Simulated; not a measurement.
# Run report: C2H12BNSi2, geometry relaxation (part 2 of 4)

Continued. System: C2H12BNSi2. Method: RKS PBE0-D4/def2-TZVP.

Geometry of the input (Å):
```
B  -0.9090  -0.0247  -0.2581
C  -1.0522  -0.8219  -1.6130
C  -1.7958  -0.4586  0.9735
N  -0.0476  1.1219  -0.1716
Si 0.8774  1.6025  -1.5757
Si 0.0416  2.0108  1.3318
H  -0.1919  -0.7690  -2.2858
H  -1.9071  -0.4153  -2.1696
H  -1.2757  -1.8772  -1.4399
H  -2.7830  0.0126  0.8772
H  -1.9728  -1.5366  0.9849
H  -1.4115  -0.1731  1.9566
H  1.8682  0.5591  -1.9493
H  -0.0081  1.8519  -2.7419
H  1.6068  2.8535  -1.2514
H  0.9225  3.1878  1.1294
H  -1.3012  2.4837  1.7559
H  0.6124  1.1726  2.4188
```

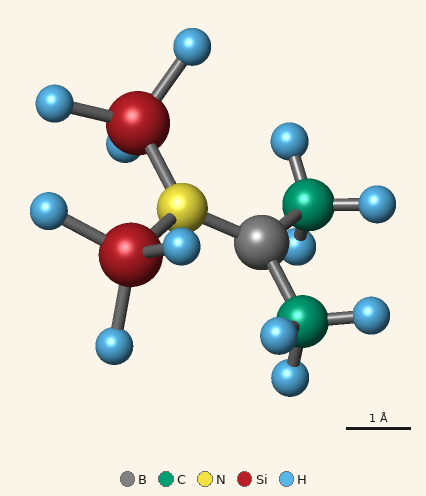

Fig. 1: The geometry at step 10 of the log (ball-and-stick view, seen at a tilt).

### Trajectory as extended XYZ, continued
```
18
Properties=species:S:1:pos:R:3:forces:R:3 step=3 energy=-20183.97628
B    -0.9089   -0.0248   -0.2581    0.0123  -0.0057   0.0044
C    -1.0534   -0.8223   -1.6130   -0.0012   0.0066  -0.0025
C    -1.7969   -0.4591    0.9730   -0.0019   0.0069  -0.0003
N    -0.0415    1.1164   -0.1691   -0.0050  -0.0057  -0.0006
Si    0.8798    1.6015   -1.5747    0.0029   0.0035  -0.0045
Si    0.0440    2.0098    1.3324    0.0006   0.0046   0.0043
H    -0.1973   -0.7647   -2.2907   -0.0006  -0.0005   0.0010
H    -1.9125   -0.4191   -2.1653   -0.0037  -0.0017   0.0006
H    -1.2721   -1.8785   -1.4394    0.0014  -0.0004   0.0009
H    -2.7857    0.0075    0.8719   -0.0030  -0.0020  -0.0020
H    -1.9696   -1.5377    0.9867    0.0016  -0.0005   0.0002
H    -1.4183   -0.1681    1.9567    0.0000  -0.0007  -0.0011
H     1.8711    0.5622   -1.9568   -0.0009  -0.0011  -0.0002
H    -0.0094    1.8544   -2.7375   -0.0023   0.0004   0.0017
H     1.6080    2.8529   -1.2497    0.0005  -0.0009   0.0020
H     0.9244    3.1869    1.1288    0.0013  -0.0013  -0.0012
H    -1.2998    2.4850    1.7511   -0.0011  -0.0003  -0.0027
H     0.6112    1.1777    2.4255   -0.0009  -0.0010   0.0000
18
Properties=species:S:1:pos:R:3:forces:R:3 step=4 energy=-20183.97643
B    -0.9061   -0.0264   -0.2571   -0.0051  -0.0086  -0.0001
C    -1.0542   -0.8223   -1.6128    0.0026   0.0102  -0.0031
C    -1.7974   -0.4591    0.9724    0.0013   0.0108   0.0012
N    -0.0364    1.1124   -0.1670    0.0077   0.0102   0.0007
Si    0.8816    1.6013   -1.5739   -0.0058   0.0009   0.0000
Si    0.0459    2.0096    1.3328   -0.0048   0.0003  -0.0030
H    -0.2044   -0.7566   -2.2977   -0.0018  -0.0038   0.0047
H    -1.9212   -0.4251   -2.1571   -0.0028  -0.0025   0.0042
H    -1.2635   -1.8804   -1.4390    0.0025  -0.0019  -0.0008
H    -2.7893   -0.0011    0.8622   -0.0003  -0.0036  -0.0042
H    -1.9622   -1.5390    0.9914    0.0016  -0.0014   0.0024
H    -1.4275   -0.1590    1.9566    0.0006  -0.0050  -0.0039
H     1.8701    0.5625   -1.9643   -0.0005  -0.0031   0.0011
H    -0.0123    1.8602   -2.7320    0.0015   0.0013   0.0007
H     1.6124    2.8503   -1.2458    0.0010  -0.0010  -0.0001
H     0.9299    3.1838    1.1285    0.0008  -0.0008   0.0009
H    -1.2989    2.4889    1.7436    0.0017   0.0012  -0.0001
H     0.6065    1.1798    2.4310   -0.0001  -0.0032  -0.0005
18
Properties=species:S:1:pos:R:3:forces:R:3 step=5 energy=-20183.97657
B    -0.9043   -0.0268   -0.2565   -0.0162  -0.0084  -0.0033
C    -1.0549   -0.8222   -1.6123    0.0031   0.0100  -0.0070
C    -1.7978   -0.4592    0.9716   -0.0003   0.0117   0.0047
N    -0.0336    1.1108   -0.1660    0.0169   0.0185   0.0021
Si    0.8829    1.6015   -1.5736   -0.0095   0.0005   0.0012
Si    0.0472    2.0098    1.3331   -0.0073  -0.0007  -0.0058
H    -0.2125   -0.7465   -2.3054   -0.0065  -0.0052   0.0081
H    -1.9322   -0.4346   -2.1475    0.0035  -0.0052   0.0078
H    -1.2509   -1.8828   -1.4374    0.0031   0.0010  -0.0021
H    -2.7943   -0.0135    0.8511    0.0067  -0.0067  -0.0032
H    -1.9508   -1.5408    0.9973    0.0016   0.0018   0.0031
H    -1.4376   -0.1479    1.9561   -0.0017  -0.0075  -0.0087
H     1.8659    0.5604   -1.9716   -0.0013  -0.0030   0.0027
H    -0.0133    1.8697   -2.7278    0.0026  -0.0003   0.0007
H     1.6197    2.8462   -1.2424    0.0014  -0.0013   0.0006
H     0.9376    3.1795    1.1306    0.0014  -0.0012   0.0006
H    -1.2969    2.4969    1.7373    0.0025  -0.0003   0.0008
H     0.5990    1.1794    2.4353    0.0000  -0.0036  -0.0022
18
Properties=species:S:1:pos:R:3:forces:R:3 step=6 energy=-20183.97672
B    -0.9036   -0.0252   -0.2565   -0.0164  -0.0082  -0.0034
C    -1.0564   -0.8213   -1.6115   -0.0050   0.0052  -0.0215
C    -1.7985   -0.4587    0.9700   -0.0152   0.0101   0.0135
N    -0.0312    1.1108   -0.1653    0.0167   0.0220   0.0015
Si    0.8846    1.6024   -1.5733   -0.0083  -0.0045   0.0024
Si    0.0489    2.0107    1.3336   -0.0061  -0.0056  -0.0050
H    -0.2265   -0.7281   -2.3181   -0.0200  -0.0070   0.0173
H    -1.9514   -0.4528   -2.1318    0.0225  -0.0135   0.0156
H    -1.2273   -1.8865   -1.4340    0.0048   0.0158  -0.0056
H    -2.8038   -0.0364    0.8329    0.0264  -0.0153   0.0025
H    -1.9292   -1.5435    1.0078    0.0024   0.0170   0.0031
H    -1.4549   -0.1279    1.9544   -0.0085  -0.0127  -0.0228
H     1.8575    0.5554   -1.9805   -0.0019  -0.0002   0.0033
H    -0.0134    1.8846   -2.7231    0.0053   0.0003   0.0026
H     1.6331    2.8387   -1.2365   -0.0010  -0.0014  -0.0019
H     0.9514    3.1718    1.1347   -0.0018  -0.0010   0.0014
H    -1.2934    2.5100    1.7296    0.0058   0.0000   0.0006
H     0.5870    1.1762    2.4394    0.0001  -0.0011  -0.0037
18
Properties=species:S:1:pos:R:3:forces:R:3 step=7 energy=-20183.97682
B    -0.9050   -0.0234   -0.2572   -0.0104  -0.0043  -0.0023
C    -1.0573   -0.8207   -1.6115   -0.0067   0.0025  -0.0222
C    -1.7993   -0.4581    0.9693   -0.0171   0.0077   0.0140
N    -0.0329    1.1129   -0.1661    0.0123   0.0108   0.0019
Si    0.8852    1.6023   -1.5731   -0.0066   0.0016  -0.0005
Si    0.0496    2.0106    1.3338   -0.0056   0.0010  -0.0032
H    -0.2313   -0.7221   -2.3216   -0.0194  -0.0057   0.0160
H    -1.9575   -0.4595   -2.1279    0.0229  -0.0126   0.0148
H    -1.2196   -1.8871   -1.4327    0.0044   0.0168  -0.0047
H    -2.8074   -0.0444    0.8282    0.0264  -0.0143   0.0031
H    -1.9220   -1.5438    1.0109    0.0025   0.0178   0.0018
H    -1.4603   -0.1215    1.9533   -0.0086  -0.0110  -0.0217
H     1.8563    0.5530   -1.9792   -0.0022   0.0005   0.0029
H    -0.0104    1.8875   -2.7240    0.0036  -0.0029   0.0022
H     1.6358    2.8372   -1.2363    0.0006  -0.0022   0.0004
H     0.9538    3.1705    1.1363    0.0005  -0.0021   0.0005
H    -1.2911    2.5132    1.7312    0.0040  -0.0030   0.0007
H     0.5864    1.1735    2.4383   -0.0004  -0.0004  -0.0036
18
Properties=species:S:1:pos:R:3:forces:R:3 step=8 energy=-20183.97700
B    -0.9092   -0.0171   -0.2593    0.0091   0.0056   0.0018
C    -1.0611   -0.8172   -1.6117   -0.0150  -0.0096  -0.0268
C    -1.8023   -0.4551    0.9666   -0.0275  -0.0036   0.0165
N    -0.0355    1.1185   -0.1676   -0.0126  -0.0080  -0.0024
Si    0.8876    1.6026   -1.5726    0.0090  -0.0061  -0.0049
Si    0.0519    2.0109    1.3346    0.0043  -0.0036   0.0099
H    -0.2492   -0.7001   -2.3349   -0.0188  -0.0031   0.0140
H    -1.9792   -0.4817   -2.1137    0.0282  -0.0118   0.0152
H    -1.1931   -1.8876   -1.4286    0.0035   0.0254  -0.0039
H    -2.8201   -0.0710    0.8110    0.0311  -0.0132   0.0053
H    -1.8973   -1.5434    1.0216    0.0028   0.0258  -0.0014
H    -1.4808   -0.0983    1.9491   -0.0089  -0.0080  -0.0205
H     1.8539    0.5472   -1.9739    0.0005   0.0006  -0.0005
H    -0.0020    1.8899   -2.7274    0.0001   0.0037   0.0039
H     1.6456    2.8327   -1.2343   -0.0044   0.0015  -0.0011
H     0.9628    3.1663    1.1409   -0.0040   0.0012  -0.0017
H    -1.2856    2.5171    1.7376    0.0023   0.0025  -0.0039
H     0.5867    1.1664    2.4343    0.0003   0.0007   0.0004
18
Properties=species:S:1:pos:R:3:forces:R:3 step=9 energy=-20183.97707
B    -0.9100   -0.0154   -0.2597    0.0012   0.0176  -0.0022
C    -1.0636   -0.8157   -1.6118   -0.0153  -0.0159  -0.0271
C    -1.8044   -0.4537    0.9650   -0.0284  -0.0095   0.0182
N    -0.0356    1.1195   -0.1678   -0.0064  -0.0232   0.0015
Si    0.8904    1.6013   -1.5717    0.0000   0.0100  -0.0034
Si    0.0546    2.0097    1.3356   -0.0007   0.0102   0.0003
H    -0.2609   -0.6875   -2.3433   -0.0190  -0.0040   0.0144
H    -1.9919   -0.4938   -2.1041    0.0319  -0.0115   0.0173
H    -1.1787   -1.8879   -1.4274    0.0036   0.0278  -0.0058
H    -2.8267   -0.0862    0.7996    0.0354  -0.0132   0.0054
H    -1.8844   -1.5430    1.0282    0.0021   0.0286  -0.0005
H    -1.4943   -0.0848    1.9466   -0.0089  -0.0090  -0.0207
H     1.8551    0.5442   -1.9723   -0.0006   0.0019  -0.0010
H     0.0021    1.8936   -2.7260    0.0004  -0.0037  -0.0013
H     1.6482    2.8313   -1.2324    0.0034  -0.0027   0.0007
H     0.9659    3.1646    1.1411    0.0028  -0.0023   0.0018
H    -1.2812    2.5206    1.7377   -0.0005  -0.0031   0.0021
H     0.5882    1.1632    2.4344   -0.0009   0.0019   0.0002
18
Properties=species:S:1:pos:R:3:forces:R:3 step=10 energy=-20183.97714
B    -0.9117   -0.0135   -0.2605    0.0202  -0.0060   0.0066
C    -1.0649   -0.8150   -1.6119   -0.0190  -0.0061  -0.0259
C    -1.8055   -0.4532    0.9643   -0.0302  -0.0007   0.0128
N    -0.0338    1.1182   -0.1671   -0.0110  -0.0063  -0.0022
Si    0.8916    1.6011   -1.5713    0.0013   0.0071  -0.0031
Si    0.0558    2.0094    1.3359    0.0003   0.0075   0.0015
H    -0.2662   -0.6821   -2.3468   -0.0161  -0.0031   0.0136
H    -1.9973   -0.4999   -2.1003    0.0267  -0.0114   0.0126
H    -1.1720   -1.8878   -1.4264    0.0028   0.0238  -0.0035
H    -2.8298   -0.0935    0.7953    0.0285  -0.0123   0.0065
H    -1.8782   -1.5427    1.0309    0.0023   0.0242  -0.0017
H    -1.5003   -0.0790    1.9454   -0.0069  -0.0077  -0.0187
H     1.8554    0.5441   -1.9743   -0.0014   0.0003   0.0001
H     0.0027    1.8953   -2.7247   -0.0003  -0.0028  -0.0009
H     1.6509    2.8299   -1.2313    0.0022  -0.0020   0.0016
H     0.9687    3.1632    1.1420    0.0024  -0.0021   0.0003
H    -1.2798    2.5219    1.7365   -0.0008  -0.0024   0.0012
H     0.5874    1.1636    2.4362   -0.0011   0.0001  -0.0008
18
Properties=species:S:1:pos:R:3:forces:R:3 step=11 energy=-20183.97724
B    -0.9114   -0.0128   -0.2605   -0.0023  -0.0042   0.0000
C    -1.0666   -0.8141   -1.6120   -0.0074  -0.0009  -0.0150
C    -1.8069   -0.4524    0.9632   -0.0143   0.0023   0.0087
N    -0.0336    1.1185   -0.1671    0.0061   0.0097   0.0003
Si    0.8928    1.6016   -1.5710    0.0030  -0.0051  -0.0017
Si    0.0571    2.0099    1.3362    0.0010  -0.0040   0.0042
H    -0.2765   -0.6717   -2.3538   -0.0092  -0.0032   0.0095
H    -2.0069   -0.5105   -2.0914    0.0149  -0.0066   0.0085
H    -1.1593   -1.8879   -1.4260    0.0016   0.0110  -0.0020
H    -2.8341   -0.1068    0.7856    0.0168  -0.0075   0.0026
H    -1.8670   -1.5419    1.0373    0.0011   0.0114  -0.0003
H    -1.5120   -0.0679    1.9431   -0.0032  -0.0062  -0.0119
H     1.8537    0.5431   -1.9766   -0.0015  -0.0022   0.0020
H     0.0045    1.8983   -2.7242   -0.0006   0.0036   0.0012
H     1.6572    2.8266   -1.2291   -0.0037   0.0012   0.0009
H     0.9750    3.1600    1.1443   -0.0023   0.0005  -0.0028
H    -1.2777    2.5249    1.7363    0.0004   0.0030  -0.0021
H     0.5847    1.1630    2.4374   -0.0003  -0.0026  -0.0019
18
Properties=species:S:1:pos:R:3:forces:R:3 step=12 energy=-20183.97732
B    -0.9123   -0.0110   -0.2610   -0.0056  -0.0067  -0.0006
C    -1.0681   -0.8133   -1.6120   -0.0031   0.0021  -0.0063
C    -1.8081   -0.4517    0.9622   -0.0059   0.0034   0.0030
N    -0.0339    1.1194   -0.1672    0.0104   0.0123   0.0012
Si    0.8941    1.6017   -1.5706   -0.0020  -0.0049   0.0028
Si    0.0584    2.0100    1.3365   -0.0007  -0.0054  -0.0020
H    -0.2852   -0.6628   -2.3595   -0.0041  -0.0020   0.0048
H    -2.0151   -0.5208   -2.0840    0.0064  -0.0035   0.0036
H    -1.1476   -1.8878   -1.4248    0.0011   0.0042  -0.0010
H    -2.8381   -0.1193    0.7779    0.0073  -0.0040   0.0014
H    -1.8563   -1.5413    1.0424    0.0007   0.0046   0.0004
H    -1.5218   -0.0584    1.9408   -0.0012  -0.0035  -0.0057
H     1.8514    0.5403   -1.9773   -0.0009  -0.0002   0.0008
H     0.0066    1.9035   -2.7230    0.0004   0.0021  -0.0001
H     1.6616    2.8241   -1.2263   -0.0014   0.0001  -0.0004
H     0.9800    3.1571    1.1450   -0.0013   0.0000  -0.0004
H    -1.2750    2.5298    1.7351    0.0004   0.0020  -0.0002
H     0.5823    1.1604    2.4375   -0.0004  -0.0004  -0.0011
18
Properties=species:S:1:pos:R:3:forces:R:3 step=13 energy=-20183.97737
B    -0.9143   -0.0076   -0.2621   -0.0078  -0.0080  -0.0011
C    -1.0710   -0.8115   -1.6120   -0.0062  -0.0019  -0.0055
C    -1.8104   -0.4502    0.9603   -0.0085  -0.0009   0.0018
N    -0.0343    1.1212   -0.1676    0.0109   0.0123   0.0013
Si    0.8963    1.6017   -1.5700   -0.0036  -0.0023   0.0049
Si    0.0606    2.0100    1.3372   -0.0006  -0.0038  -0.0051
H    -0.3010   -0.6463   -2.3698   -0.0066  -0.0026   0.0053
H    -2.0306   -0.5399   -2.0711    0.0122  -0.0047   0.0044
H    -1.1259   -1.8875   -1.4226    0.0015   0.0107  -0.0035
H    -2.8459   -0.1425    0.7641    0.0126  -0.0049   0.0041
H    -1.8365   -1.5400    1.0521    0.0002   0.0116   0.0009
H    -1.5396   -0.0408    1.9367   -0.0031  -0.0045  -0.0073
H     1.8474    0.5356   -1.9790   -0.0009   0.0010  -0.0003
H     0.0108    1.9126   -2.7217    0.0002  -0.0007  -0.0001
H     1.6703    2.8191   -1.2225    0.0003  -0.0009  -0.0002
H     0.9891    3.1519    1.1478    0.0000  -0.0008   0.0005
H    -1.2699    2.5386    1.7339    0.0001  -0.0006   0.0003
H     0.5776    1.1559    2.4380   -0.0008   0.0010  -0.0005
18
Properties=species:S:1:pos:R:3:forces:R:3 step=14 energy=-20183.97741
B    -0.9159   -0.0056   -0.2628   -0.0050  -0.0063  -0.0005
C    -1.0726   -0.8104   -1.6122   -0.0028   0.0019   0.0032
C    -1.8119   -0.4492    0.9594   -0.0006   0.0009  -0.0046
N    -0.0345    1.1222   -0.1678    0.0081   0.0075   0.0012
Si    0.8975    1.6014   -1.5697   -0.0043   0.0013   0.0034
Si    0.0618    2.0097    1.3377   -0.0016  -0.0001  -0.0051
H    -0.3104   -0.6363   -2.3754   -0.0015  -0.0013  -0.0003
H    -2.0388   -0.5515   -2.0639    0.0033  -0.0016  -0.0002
H    -1.1127   -1.8867   -1.4220    0.0010   0.0025  -0.0018
H    -2.8500   -0.1564    0.7568    0.0027  -0.0014   0.0024
H    -1.8245   -1.5385    1.0584    0.0002   0.0031   0.0014
H    -1.5500   -0.0303    1.9339   -0.0015  -0.0013  -0.0002
H     1.8446    0.5325   -1.9806   -0.0007   0.0015  -0.0002
H     0.0131    1.9180   -2.7207    0.0003  -0.0025   0.0001
H     1.6756    2.8157   -1.2205    0.0015  -0.0018   0.0004
H     0.9945    3.1484    1.1498    0.0012  -0.0016   0.0008
H    -1.2670    2.5438    1.7329    0.0002  -0.0023   0.0006
H     0.5741    1.1531    2.4386   -0.0006   0.0014  -0.0006
18
Properties=species:S:1:pos:R:3:forces:R:3 step=15 energy=-20183.97742
B    -0.9176   -0.0030   -0.2636   -0.0020  -0.0037   0.0000
C    -1.0747   -0.8087   -1.6125   -0.0047  -0.0026  -0.0037
C    -1.8136   -0.4477    0.9581   -0.0064  -0.0018   0.0013
N    -0.0343    1.1232   -0.1679    0.0024   0.0041   0.0001
Si    0.8989    1.6014   -1.5692   -0.0021  -0.0010   0.0021
Si    0.0633    2.0097    1.3381   -0.0007  -0.0016  -0.0025
H    -0.3223   -0.6237   -2.3830   -0.0074  -0.0027   0.0053
H    -2.0495   -0.5659   -2.0549    0.0111  -0.0034   0.0030
H    -1.0960   -1.8858   -1.4212    0.0008   0.0101  -0.0035
H    -2.8555   -0.1739    0.7473    0.0111  -0.0034   0.0043
H    -1.8095   -1.5365    1.0665   -0.0003   0.0110   0.0007
H    -1.5634   -0.0168    1.9306   -0.0038  -0.0047  -0.0077
H     1.8413    0.5293   -1.9826    0.0000   0.0013  -0.0004
H     0.0153    1.9236   -2.7194    0.0013  -0.0005   0.0010
H     1.6827    2.8114   -1.2177   -0.0001  -0.0010  -0.0008
H     1.0019    3.1440    1.1523   -0.0006  -0.0008   0.0009
H    -1.2639    2.5491    1.7316    0.0016  -0.0007   0.0000
H     0.5699    1.1502    2.4393   -0.0001   0.0014  -0.0001
18
Properties=species:S:1:pos:R:3:forces:R:3 step=16 energy=-20183.97744
B    -0.9181   -0.0024   -0.2639   -0.0015   0.0001  -0.0004
C    -1.0753   -0.8082   -1.6126   -0.0018  -0.0008   0.0009
C    -1.8142   -0.4473    0.9577   -0.0013  -0.0010  -0.0014
N    -0.0343    1.1235   -0.1679   -0.0003  -0.0002  -0.0001
Si    0.8992    1.6012   -1.5691    0.0004  -0.0003   0.0003
Si    0.0637    2.0095    1.3382    0.0004  -0.0003   0.0001
H    -0.3254   -0.6206   -2.3846   -0.0011  -0.0007   0.0002
H    -2.0517   -0.5693   -2.0530    0.0031  -0.0010   0.0010
H    -1.0921   -1.8852   -1.4214    0.0003   0.0030  -0.0012
H    -2.8567   -0.1784    0.7453    0.0033  -0.0012   0.0011
H    -1.8058   -1.5356    1.0688   -0.0001   0.0033   0.0003
H    -1.5669   -0.0134    1.9294   -0.0010  -0.0009  -0.0007
H     1.8409    0.5288   -1.9828   -0.0003   0.0001  -0.0002
H     0.0160    1.9243   -2.7193    0.0008   0.0000   0.0009
H     1.6842    2.8104   -1.2173   -0.0008  -0.0001  -0.0005
H     1.0034    3.1429    1.1531   -0.0009  -0.0001   0.0000
H    -1.2632    2.5499    1.7317    0.0012  -0.0002  -0.0003
H     0.5694    1.1497    2.4395   -0.0003   0.0002  -0.0001
18
Properties=species:S:1:pos:R:3:forces:R:3 step=17 energy=-20183.97745
B    -0.9198   -0.0005   -0.2646    0.0054  -0.0011   0.0017
C    -1.0768   -0.8071   -1.6128   -0.0019  -0.0001  -0.0017
C    -1.8154   -0.4463    0.9569   -0.0028   0.0005   0.0006
N    -0.0343    1.1242   -0.1680   -0.0035  -0.0030  -0.0006
Si    0.9003    1.6009   -1.5687   -0.0005   0.0019  -0.0022
Si    0.0649    2.0091    1.3385   -0.0012   0.0022   0.0010
H    -0.3326   -0.6135   -2.3888   -0.0007   0.0000   0.0007
H    -2.0575   -0.5777   -2.0482    0.0013  -0.0005   0.0003
H    -1.0828   -1.8841   -1.4211    0.0000   0.0017   0.0000
H    -2.8599   -0.1893    0.7401    0.0017  -0.0009   0.0006
H    -1.7966   -1.5339    1.0738    0.0002   0.0020  -0.0005
H    -1.5753   -0.0053    1.9271   -0.0004  -0.0004  -0.0013
H     1.8396    0.5268   -1.9835    0.0004   0.0002   0.0006
H     0.0179    1.9271   -2.7185    0.0001  -0.0005  -0.0001
H     1.6874    2.8085   -1.2161    0.0007  -0.0008   0.0004
H     1.0070    3.1407    1.1544    0.0007  -0.0008   0.0002
H    -1.2607    2.5527    1.7314    0.0000  -0.0004   0.0002
H     0.5677    1.1476    2.4399    0.0006   0.0000  -0.0003
```

Cost: the PBE0-D4/def2-TZVP relaxation behind this (18 atoms in its input) took 69 s of wall time on one NVIDIA H100 GPU, with 4 threads of AMD EPYC 7R13. The command was `dft run in.yaml --threads 4 --pin off --events-out ev --progress --plain --max-ram 66560MiB --backend cuda --devices 0, --max-vram 37GiB`. The host and GPU were shared, so the time is rough. The program was a development build.
